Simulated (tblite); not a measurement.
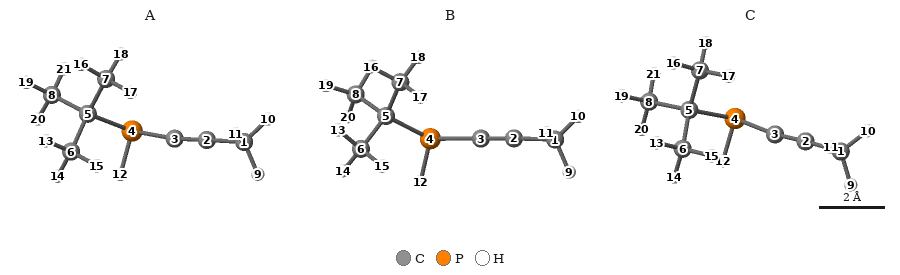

3 geometries from one relaxation of C7H13P, in shuffled order. Style: ball-and-stick. Shown at a tilt.

Level of theory: GFN2-xTB geometry optimisation, gas phase (tblite). 

> Put them in the order of the run, from the start to the converged end.

B, A, C. They are steps 0, 54, 147, at +117.8 kJ/mol, +4.97 kJ/mol relative to the last. The atom that moves furthest after the best rigid fit is H14 (1.00 Å). Largest moves by element: H 1.00 Å, P 0.70 Å, C 0.68 Å. Among the contacts that change: C3–P4 1.840 → 1.762 Å, P4–C5 1.847 → 1.895 Å, P4–H12 1.454 → 1.407 Å, C1–C2 1.487 → 1.446 Å. Bond angles that change, for instance: C5–P4–H12 112.0° → 94.6°, C3–P4–H12 110.7° → 94.7°, C3–P4–C5 111.4° → 99.1°. The energy falls by 117.8 kJ/mol in 147 geometry steps.

The GFN2-xTB geometry optimisation behind this (21 atoms in its input) took 0.95 s of wall time on one thread of Arm Neoverse V2, with a peak memory of 0.18 GiB. The host was shared with other jobs.
